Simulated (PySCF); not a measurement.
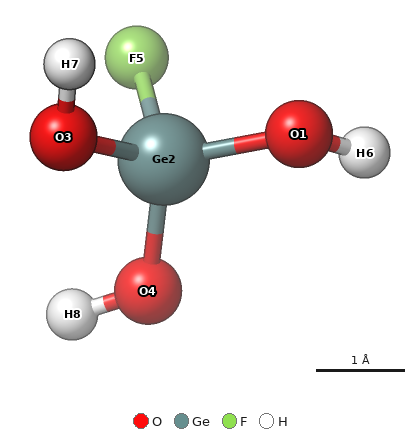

*The starting structure (ball-and-stick view, seen at a tilt; atoms are numbered from 1 in the order of the input). Sticks mark near contacts.*

Bond lengths as drawn: F–Ge 1.73 Å, Ge–O 1.66 to 1.69 Å and H–O 0.95 to 0.99 Å.

## Geometry relaxation of GeH3O3F

System: GeH3O3F, SMILES [OH][Ge]([OH])([OH])[F].
Method: PBE0-D3(BJ)/def2-SVP geometry optimisation, gas phase (PySCF 2.14.0).

## What the program printed
```
step   0  E = -2403.32035356  max force = 0.058608
step   1  E = -2403.32810827  max force = 0.025707
step   2  E = -2403.33033605  max force = 0.007349
step   3  E = -2403.33059493  max force = 0.001479
step   4  E = -2403.33063251  max force = 0.000650
step   5  E = -2403.33064622  max force = 0.000556
step   6  E = -2403.33065762  max force = 0.000482
step   7  E = -2403.33068012  max force = 0.000704
step   8  E = -2403.33069660  max force = 0.000587
step   9  E = -2403.33070486  max force = 0.000356
optimisation converged
```

## Trajectory as extended XYZ (Å, eV, eV/Å), 10 frames, from step=0 to step=9
```
8
Properties=species:S:1:pos:R:3:forces:R:3 step=0 energy=-65397.67787
O    -0.1291    1.6217   -0.2686   -1.3410   3.0138  -0.3206
Ge    0.0024   -0.0109    0.0824    1.0738  -0.1666   2.2279
O     1.3933   -0.6777   -0.6059    2.4773  -0.2676  -0.7842
O    -1.3512   -0.8828   -0.3381   -2.3981  -0.9132  -0.9171
F     0.1769   -0.1378    1.8039    0.0013  -0.0272   0.1544
H    -0.9584    2.0810    0.0121    1.1042  -0.6574  -0.3394
H     2.2374   -0.1922   -0.4706   -0.9640  -0.4884  -0.0964
H    -1.3252   -1.8298   -0.2431    0.0465  -0.4934   0.0753
8
Properties=species:S:1:pos:R:3:forces:R:3 step=1 energy=-65397.88889
O    -0.2281    1.6962   -0.2620    0.6691  -1.3219   0.0463
Ge   -0.0674   -0.0304    0.1565   -0.1721   0.0779  -0.9070
O     1.3837   -0.7231   -0.6055   -1.1950   0.1494   0.3563
O    -1.5209   -0.9307   -0.3441    0.8334   0.5798   0.2630
F     0.0871   -0.1701    1.8742    0.0132   0.0146  -0.0722
H    -1.0622    2.0421    0.0422   -0.5894   0.2826   0.2173
H     2.1505   -0.1784   -0.4344    0.4314   0.2575   0.0762
H    -1.4090   -1.8803   -0.2206    0.0094  -0.0400   0.0201
8
Properties=species:S:1:pos:R:3:forces:R:3 step=2 energy=-65397.94951
O    -0.2223    1.6673   -0.2634   -0.1259  -0.2888   0.1425
Ge   -0.0692   -0.0323    0.1481   -0.1061   0.0601  -0.3779
O     1.3602   -0.7165   -0.6006   -0.1261   0.1985   0.1557
O    -1.5048   -0.9139   -0.3446    0.3105   0.1096   0.1059
F     0.0889   -0.1695    1.8634    0.0128  -0.0079   0.0651
H    -1.0638    2.0287    0.0472    0.1204   0.0134  -0.0480
H     2.1413   -0.1744   -0.4282   -0.0273  -0.0874  -0.0354
H    -1.3964   -1.8640   -0.2155   -0.0584   0.0025  -0.0080
8
Properties=species:S:1:pos:R:3:forces:R:3 step=3 energy=-65397.95655
O    -0.2277    1.6576   -0.2617   -0.0760   0.0057   0.0224
Ge   -0.0709   -0.0316    0.1421   -0.0238   0.0071  -0.0234
O     1.3552   -0.7074   -0.5980    0.0588   0.0501   0.0074
O    -1.4947   -0.9132   -0.3449    0.0427  -0.0509   0.0055
F     0.0893   -0.1699    1.8596    0.0037  -0.0045   0.0233
H    -1.0613    2.0316    0.0494    0.0496   0.0232  -0.0166
H     2.1434   -0.1775   -0.4271   -0.0123  -0.0504  -0.0150
H    -1.3995   -1.8641   -0.2131   -0.0425   0.0197  -0.0036
8
Properties=species:S:1:pos:R:3:forces:R:3 step=4 energy=-65397.95758
O    -0.2334    1.6571   -0.2613   -0.0334   0.0168  -0.0086
Ge   -0.0714   -0.0314    0.1400    0.0032  -0.0004   0.0320
O     1.3575   -0.7026   -0.5984    0.0248   0.0168  -0.0153
O    -1.4912   -0.9175   -0.3463    0.0040  -0.0302  -0.0174
F     0.0893   -0.1707    1.8584    0.0004  -0.0012  -0.0014
H    -1.0617    2.0393    0.0515    0.0216   0.0055   0.0010
H     2.1498   -0.1805   -0.4264   -0.0044  -0.0178   0.0031
H    -1.4050   -1.8684   -0.2112   -0.0161   0.0105   0.0066
8
Properties=species:S:1:pos:R:3:forces:R:3 step=5 energy=-65397.95795
O    -0.2388    1.6570   -0.2628    0.0017   0.0022  -0.0215
Ge   -0.0717   -0.0312    0.1383    0.0082  -0.0032   0.0286
O     1.3597   -0.6978   -0.6004   -0.0062   0.0001  -0.0199
O    -1.4883   -0.9218   -0.3495   -0.0049  -0.0003  -0.0222
F     0.0893   -0.1714    1.8567   -0.0009   0.0004  -0.0059
H    -1.0622    2.0441    0.0552   -0.0035  -0.0006   0.0141
H     2.1543   -0.1818   -0.4234    0.0041   0.0026   0.0133
H    -1.4087   -1.8718   -0.2076    0.0014  -0.0012   0.0135
8
Properties=species:S:1:pos:R:3:forces:R:3 step=6 energy=-65397.95826
O    -0.2449    1.6565   -0.2661    0.0192  -0.0046  -0.0248
Ge   -0.0718   -0.0311    0.1353    0.0081  -0.0040   0.0150
O     1.3620   -0.6920   -0.6042   -0.0204  -0.0084  -0.0189
O    -1.4849   -0.9262   -0.3548   -0.0091   0.0165  -0.0212
F     0.0891   -0.1719    1.8537   -0.0011   0.0008  -0.0043
H    -1.0628    2.0467    0.0614   -0.0152  -0.0047   0.0198
H     2.1580   -0.1820   -0.4176    0.0074   0.0124   0.0177
H    -1.4109   -1.8746   -0.2012    0.0111  -0.0079   0.0168
8
Properties=species:S:1:pos:R:3:forces:R:3 step=7 energy=-65397.95887
O    -0.2603    1.6554   -0.2759    0.0362  -0.0105  -0.0225
Ge   -0.0722   -0.0307    0.1258    0.0046  -0.0035  -0.0127
O     1.3677   -0.6773   -0.6149   -0.0323  -0.0173  -0.0125
O    -1.4766   -0.9369   -0.3692   -0.0128   0.0332  -0.0148
F     0.0880   -0.1728    1.8442   -0.0006   0.0009   0.0013
H    -1.0646    2.0491    0.0792   -0.0257  -0.0099   0.0232
H     2.1653   -0.1814   -0.4003    0.0091   0.0213   0.0198
H    -1.4136   -1.8799   -0.1825    0.0215  -0.0141   0.0182
8
Properties=species:S:1:pos:R:3:forces:R:3 step=8 energy=-65397.95932
O    -0.2739    1.6546   -0.2853    0.0302  -0.0082  -0.0117
Ge   -0.0726   -0.0302    0.1155    0.0006  -0.0011  -0.0249
O     1.3728   -0.6644   -0.6250   -0.0246  -0.0148  -0.0041
O    -1.4696   -0.9462   -0.3824   -0.0104   0.0275  -0.0057
F     0.0870   -0.1732    1.8341    0.0001   0.0005   0.0044
H    -1.0666    2.0473    0.0965   -0.0208  -0.0091   0.0160
H     2.1697   -0.1796   -0.3831    0.0061   0.0171   0.0134
H    -1.4129   -1.8829   -0.1638    0.0188  -0.0119   0.0126
8
Properties=species:S:1:pos:R:3:forces:R:3 step=9 energy=-65397.95954
O    -0.2801    1.6548   -0.2900    0.0101  -0.0026   0.0001
Ge   -0.0729   -0.0298    0.1091   -0.0012   0.0008  -0.0183
O     1.3753   -0.6588   -0.6302   -0.0071  -0.0043   0.0021
O    -1.4670   -0.9504   -0.3884   -0.0035   0.0090   0.0015
F     0.0864   -0.1729    1.8279    0.0006   0.0000   0.0042
H    -1.0686    2.0431    0.1056   -0.0075  -0.0038   0.0038
H     2.1699   -0.1772   -0.3740    0.0012   0.0054   0.0031
H    -1.4091   -1.8834   -0.1536    0.0074  -0.0046   0.0036
```

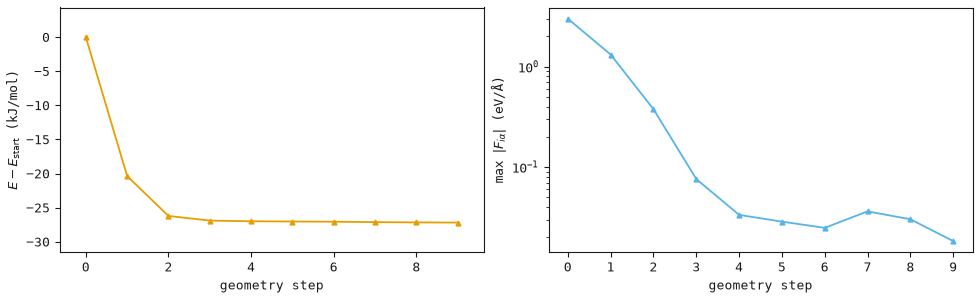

*Progress of the relaxation, step by step (steps are counted from 0).*

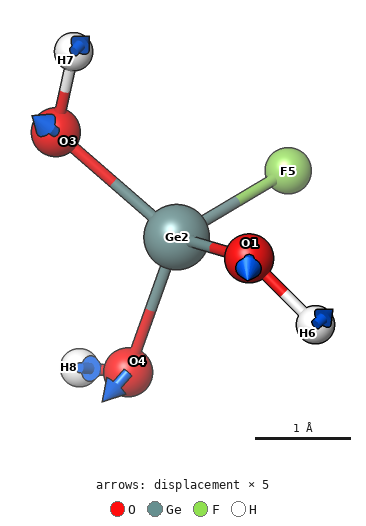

*The starting structure with the displacements as blue arrows, magnified 5 times (ball-and-stick view, seen at a tilt). The two geometries are laid on each other by the best rigid fit.*

The energy falls by 27.2 kJ/mol in 9 geometry steps. The largest force component goes from 3 to 0.018 eV/Å. The atom that moves furthest after the best rigid fit is O4 (0.087 Å). By element the largest moves are O 0.087 Å, H 0.082 Å, Ge 0.014 Å, F 0.013 Å. Distances before and after: Ge2–O4 1.664 → 1.743 Å, O1–Ge2 1.675 → 1.744 Å, Ge2–O3 1.689 → 1.743 Å, O1–H6 0.989 → 0.964 Å. Among the angles that change: Ge2–O4–H8 118.3° → 113.2°, Ge2–O3–H7 117.1° → 113.1°, O1–Ge2–O4 113.2° → 110.5°. (Atoms are counted from 1 in the order of the input.)

The run was set up as follows.

## Input
```
{"job": {"xc": "PBE0", "basis": "def2-SVP", "d3": "d3bj", "grid": 2, "kind": "geom", "shake": 0.01}, "charge": 0, "multiplicity": 1}
O     -0.129104     1.621647    -0.268580
Ge     0.002434    -0.010936     0.082425
O      1.393267    -0.677748    -0.605950
O     -1.351147    -0.882749    -0.338051
F      0.176849    -0.137790     1.803884
H     -0.958351     2.081036     0.012132
H      2.237357    -0.192190    -0.470641
H     -1.325228    -1.829823    -0.243118
```

The first line tells a small driver script what to run in PySCF; the rest is the geometry in Å.

Launch command:
```bash
OMP_NUM_THREADS=1 python <driver script> task.json out
```

## Key numbers

- outcome: converged
- total energy: −2403.330705 hartree
- dipole moment: 0.39 D
- point group: C3
- hardware: 1 CPU thread, shared host
- wall time: 52 s
- peak memory: 0.52 GiB

Hardware: one thread of Arm Neoverse V2. The machine was shared with other jobs.
